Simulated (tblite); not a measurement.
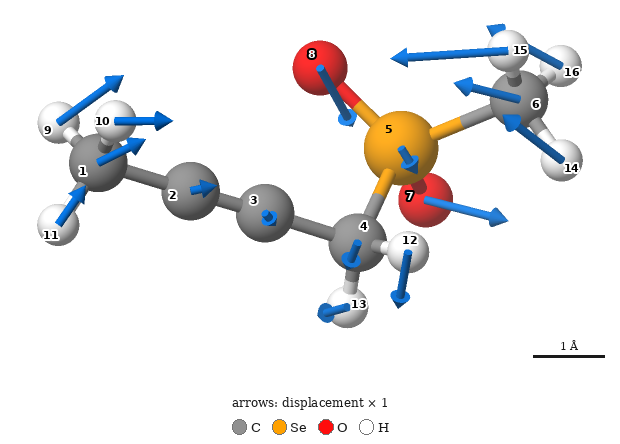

This is a relaxation of C5H8O2Se. The starting structure is drawn; blue arrows show the displacements, at their true length. The two geometries are superimposed by the best rigid fit.

A ball-and-stick model, seen at a tilt.

Theory: GFN2-xTB geometry optimisation, gas phase in tblite 0.8.0. 

What did the optimiser do to the structure, and how much energy did it gain?

Over 145 geometry steps the energy falls by 0.501 eV. The largest move after the best rigid fit is that of H15, 1.69 Å. Largest moves by element: H 1.69 Å, O 1.50 Å, C 1.06 Å, Se 0.51 Å. Among the contacts that change: Se5–O7 1.671 → 1.580 Å, Se5–O8 1.632 → 1.576 Å, C3–C4 1.485 → 1.435 Å, C1–C2 1.491 → 1.444 Å. Among the angles between lasting bonds that change: Se5–C6–H16 111.1° → 105.8°, C2–C1–H10 105.3° → 110.3°, H14–C6–H16 105.8° → 110.7°. Groups turn about C4–Se5 by about 65°, Se5–C6 by about 25°. The run took 0.94 s on 1 thread of Intel(R) Xeon(R) Platinum 8488C, with other jobs on the host.
